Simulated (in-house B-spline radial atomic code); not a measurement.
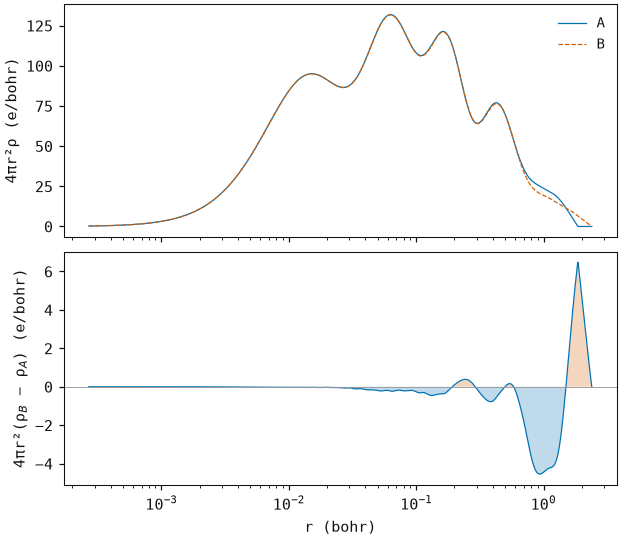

The neutral tungsten atom in [Xe] 4f14 5d4 6s1 6d1 (high spin) was computed in two surroundings: the hard spherical wall at 1.88 bohr; the hard spherical wall at 2.41 bohr. Computed with an in-house B-spline radial code: non-relativistic r2SCAN, spin-polarised, spherical fractional occupations, point nucleus, hard spherical wall, basis-set limit.

The plot shows both radial densities and the radial density of run B less that of run A; on the logarithmic r axis, areas aren't charges.

**Assign A and B and describe the change of the density.**

A is the hard spherical wall at 1.88 bohr; B is the hard spherical wall at 2.41 bohr. B holds 3.0 electrons more than A where the difference is positive (most at r = 1.9 bohr) and 3.0 electrons fewer where it is negative (most at r = 0.93 bohr), with no net change. The tighter surroundings push the outer density inwards. The energy of B less that of A is −496.8 eV.

Cost: of two timed runs behind this, the shorter took 0.14 s of wall time and the longer 0.19 s, on one thread (processor not recorded).
